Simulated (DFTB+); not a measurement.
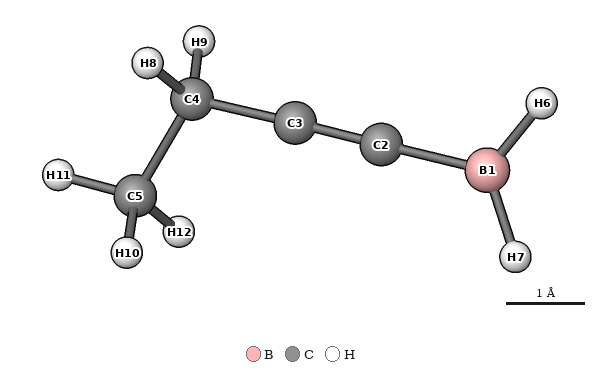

Fig. 1: The structure as given in the input (ball-and-stick view, seen at a tilt; atoms are numbered from 1 in the order of the input). Bond lengths as drawn: B–C 1.49 Å, B–H 1.17 Å, C–C 1.21 to 1.53 Å and C–H 1.09 to 1.10 Å.

# Energy and gradient calculation of C4H7B

The run: energy and gradient calculation of C4H7B. Method and program: GFN2-xTB, R-SCC, dispersion built in (DFTB+ 25.1).

The geometry comes from this level: GFN2-xTB.

**Input (dftb_in.hsd)**
```
Geometry = GenFormat {
  <<< "start.gen"
}
Hamiltonian = xTB {
  Method = "GFN2-xTB"
  Filling = Fermi {
    Temperature [Kelvin] = 300
  }
}
Analysis = {
  PrintForces = Yes
}
Options = {
  WriteResultsTag = Yes
}
ParserOptions = {
  ParserVersion = 14
}
```

**File start.gen**
```
12 C
B C H
   1  1     -0.697750      2.903520      0.188830
   2  2     -0.485280      1.430500      0.285480
   3  2     -0.314920      0.235030      0.375540
   4  2     -0.097620     -1.192400      0.463450
   5  2      0.801010     -1.709070     -0.661210
   6  3     -1.403060      3.437370      0.956370
   7  3     -0.157710      3.513620     -0.652260
   8  3      0.354660     -1.413680      1.435830
   9  3     -1.069440     -1.695570      0.427330
  10  3      1.775380     -1.227430     -0.620140
  11  3      0.939430     -2.784230     -0.568480
  12  3      0.355300     -1.497670     -1.630750
```

Machine: 1 thread of Intel Xeon @ 2.50GHz (Skylake/Cascade Lake), 32 GiB of memory available, shared host.

Command:
```bash
dftb+ > output.log
```

**Output**
```
|  DFTB+ development version (commit: a23bfb2)

Reading input file 'dftb_in.hsd'
Parser version: 14

--------------------------------------------------------------------------------

Processed input in HSD format written to 'dftb_pin.hsd'

Starting initialization...
--------------------------------------------------------------------------------
OpenMP threads:              1
Chosen random seed:          492522725
Current stacksize:           unlimited
Mode:                        Static calculation
Self consistent charges:     Yes
SCC-tolerance:                 0.100000E-04
Max. scc iterations:                    100
Shell resolved Hubbard:      Yes
Spin polarisation:           No
Nr. of up electrons:            13.000000
Nr. of down electrons:          13.000000
Periodic boundaries:         No
Electronic solver:           Relatively robust
Mixer:                       Broyden mixer
Mixing parameter:                  0.200000
Nr. of chrg. vec. in memory:            100
Max. SCC-cycles:                        100
tblite library version:      0.3.0
-> parametrization:          GFN2-xTB
-> repulsion:                Yes
-> dispersion:               Yes
-> halogen bonding:          No
-> electrostatics:           Yes
   -> isotropic:             Yes
   -> anisotropic:           Yes
   -> third-order:           Yes
Electronic temperature:              0.950045E-03 H      0.258520E-01 eV
Initial charges:             Set automatically (system chrg:   0.000E+00)
Included shells:             B:  s, p
                             C:  s, p
                             H:  s
Extra options:
                             Mulliken analysis
                             Force calculation
Force type                   original

--------------------------------------------------------------------------------

***  Geometry step: 0

 iSCC Total electronic   Diff electronic      SCC error
    1   -0.13527068E+02    0.00000000E+00    0.14115252E+01
    2   -0.13560630E+02   -0.13527068E+02    0.11457570E+01
    3   -0.13523299E+02   -0.33561413E-01    0.46158175E+00
    4   -0.13558264E+02    0.37331157E-01    0.18088164E+00
    5   -0.13560537E+02   -0.34965662E-01    0.10745538E+00
    6   -0.13558705E+02   -0.22725710E-02    0.85673440E-01
    7   -0.13561243E+02    0.18313522E-02    0.18866743E-01
    8   -0.13561232E+02   -0.25375773E-02    0.97808715E-02
    9   -0.13561287E+02    0.11216821E-04    0.46818793E-02
   10   -0.13561262E+02   -0.55375479E-04    0.79989001E-03
   11   -0.13561265E+02    0.24996087E-04    0.37758852E-03
   12   -0.13561274E+02   -0.25743899E-05    0.30594004E-03
   13   -0.13561272E+02   -0.88191342E-05    0.49283246E-04
   14   -0.13561271E+02    0.20055831E-05    0.14428638E-04
   15   -0.13561271E+02    0.70902125E-06    0.22842530E-04
   16   -0.13561271E+02    0.24028240E-06    0.72876306E-05

Total Energy:                      -13.2965972884 H         -361.8188 eV
Extrapolated to 0K:                -13.2965972884 H         -361.8188 eV
Total Mermin free energy:          -13.2965972884 H         -361.8188 eV
Force related energy:              -13.2965972884 H         -361.8188 eV

--------------------------------------------------------------------------------
--------------------------------------------------------------------------------
SCC                                    +       0.02 ( 81.7%)       0.02 ( 80.0%)
--------------------------------------------------------------------------------
Missing                                +       0.00 ( 18.3%)       0.00 ( 20.0%)
Total                                  =       0.02 (100.0%)       0.02 (100.0%)
--------------------------------------------------------------------------------
```

**File detailed.out**
```
Fermi distribution function

Calculation with static geometry

********************************************************************************
 iSCC Total electronic   Diff electronic      SCC error
   16   -0.13561271E+02    0.24028240E-06    0.72876306E-05
********************************************************************************

 Total charge:    -0.00000000

 Atomic gross charges (e)
 Atom           Charge
    1       0.23255749
    2      -0.11993704
    3      -0.02379006
    4      -0.03508723
    5      -0.09729565
    6      -0.08728060
    7      -0.08665890
    8       0.05330751
    9       0.05267921
   10       0.03881621
   11       0.03395837
   12       0.03873069

Nr. of electrons (up):     26.00000000
Atom populations (up)
 Atom       Population
    1       2.76744251
    2       4.11993704
    3       4.02379006
    4       4.03508723
    5       4.09729565
    6       1.08728060
    7       1.08665890
    8       0.94669249
    9       0.94732079
   10       0.96118379
   11       0.96604163
   12       0.96126931

l-shell populations (up)
 Atom Sh.   l       Population
    1   1   0       0.94261748
    1   2   1       1.82482503
    2   1   0       1.16613325
    2   2   1       2.95380379
    3   1   0       1.13542901
    3   2   1       2.88836104
    4   1   0       1.03416336
    4   2   1       3.00092387
    5   1   0       1.03298912
    5   2   1       3.06430653
    6   1   0       1.08728060
    7   1   0       1.08665890
    8   1   0       0.94669249
    9   1   0       0.94732079
   10   1   0       0.96118379
   11   1   0       0.96604163
   12   1   0       0.96126931

Orbital populations (up)
 Atom Sh.   l   m       Population  Label
    1   1   0   0       0.94261748  s
    1   2   1  -1       0.79747689  p_y
    1   2   1   0       0.59836201  p_z
    1   2   1   1       0.42898613  p_x
    2   1   0   0       1.16613325  s
    2   2   1  -1       0.97425463  p_y
    2   2   1   0       0.98408520  p_z
    2   2   1   1       0.99546396  p_x
    3   1   0   0       1.13542901  s
    3   2   1  -1       0.92015834  p_y
    3   2   1   0       1.00646043  p_z
    3   2   1   1       0.96174228  p_x
    4   1   0   0       1.03416336  s
    4   2   1  -1       0.98492685  p_y
    4   2   1   0       1.00366349  p_z
    4   2   1   1       1.01233352  p_x
    5   1   0   0       1.03298912  s
    5   2   1  -1       1.02770517  p_y
    5   2   1   0       1.01264346  p_z
    5   2   1   1       1.02395789  p_x
    6   1   0   0       1.08728060  s
    7   1   0   0       1.08665890  s
    8   1   0   0       0.94669249  s
    9   1   0   0       0.94732079  s
   10   1   0   0       0.96118379  s
   11   1   0   0       0.96604163  s
   12   1   0   0       0.96126931  s

Fermi level:                        -0.3246289284 H           -8.8336 eV
Band energy:                       -12.7671308480 H         -347.4113 eV
TS:                                  0.0000000000 H            0.0000 eV
Band free energy (E-TS):           -12.7671308480 H         -347.4113 eV
Extrapolated E(0K):                -12.7671308480 H         -347.4113 eV
Input / Output electrons (q):     26.0000000000     26.0000000000

Energy H0:                         -13.5964866847 H         -369.9792 eV
Energy SCC:                          0.0352159748 H            0.9583 eV
Total Electronic energy:           -13.5612707100 H         -369.0210 eV
Repulsive energy:                    0.2701130539 H            7.3502 eV
Total energy:                      -13.2965972884 H         -361.8188 eV
Extrapolated to 0:                 -13.2965972884 H         -361.8188 eV
Total Mermin free energy:          -13.2965972884 H         -361.8188 eV
Force related energy:              -13.2965972884 H         -361.8188 eV

Non-constrained calculation

SCC converged

Total Forces
    1     -0.000092407259     -0.000056399887      0.000063097348
    2      0.000120064596      0.000188254646     -0.000005969101
    3      0.000038515382     -0.000141773618     -0.000071073725
    4     -0.000070856562     -0.000040254639      0.000034941664
    5     -0.000025190598      0.000047959866      0.000014792383
    6      0.000010823977      0.000040429222     -0.000008780940
    7      0.000005035322     -0.000051048700     -0.000038133802
    8      0.000013752344     -0.000053534233     -0.000008114593
    9     -0.000046249822     -0.000006472898     -0.000010057951
   10      0.000048462523      0.000043200257     -0.000017043371
   11      0.000015164433      0.000028007171      0.000015892821
   12     -0.000017114336      0.000001632813      0.000030449267

Maximal derivative component:        0.188255E-03 au

Dipole moment:    0.09778909   -0.64072969    0.04252783 au
Dipole moment:    0.24855509   -1.62857257    0.10809498 Debye
```

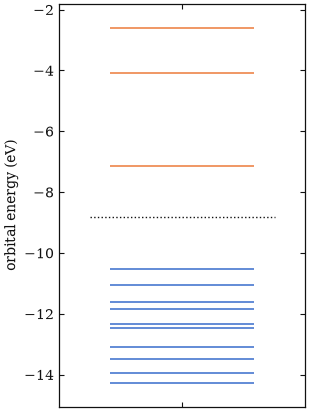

Fig. 2: Orbital energies near the frontier; the dotted line parts filled from empty levels, and levels within 0.02 eV of each other stand side by side. Highest filled −10.52 eV, lowest empty −7.14 eV, 3.38 eV apart.

**Results in brief**

| quantity | value |
| --- | --- |
| outcome | converged |
| Mermin free energy | −13.296597 hartree |
| basis functions | 27 |
| largest force | 0.011 eV/Å |
| HOMO | −10.52 eV |
| LUMO | −7.14 eV |
| dipole moment | 1.65 D |
| peak memory | 0.071 GiB |

**Remarks**

Settings noted for this run: electronic_temperature.

Cost: the DFTB+ run behind this (12 atoms in its input) took 0.06 s (wall time) on one thread of Intel Xeon Platinum 8259CL (Skylake/Cascade Lake). The machine was shared with other jobs.
